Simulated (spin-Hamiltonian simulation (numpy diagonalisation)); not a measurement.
# Trapped hydrogen at 9.3, 24 and 34 GHz

Powder spectra of a trapped hydrogen atom, simulated with one spin Hamiltonian at three microwave frequencies and drawn against g in place of the field. Parameters: spin S = 1/2; g = 2.0033; A(¹H) = 1313 MHz. The lines are 0.29 mT wide (peak to peak).

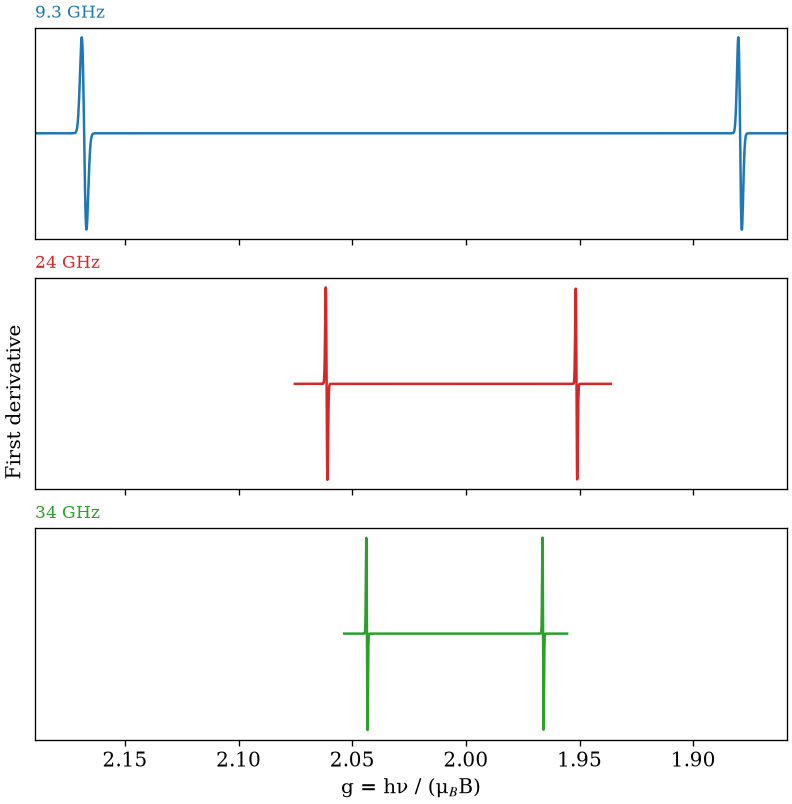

The hyperfine splitting by ¹H is about the same in field at each frequency, so on the g scale it shrinks as the frequency grows.
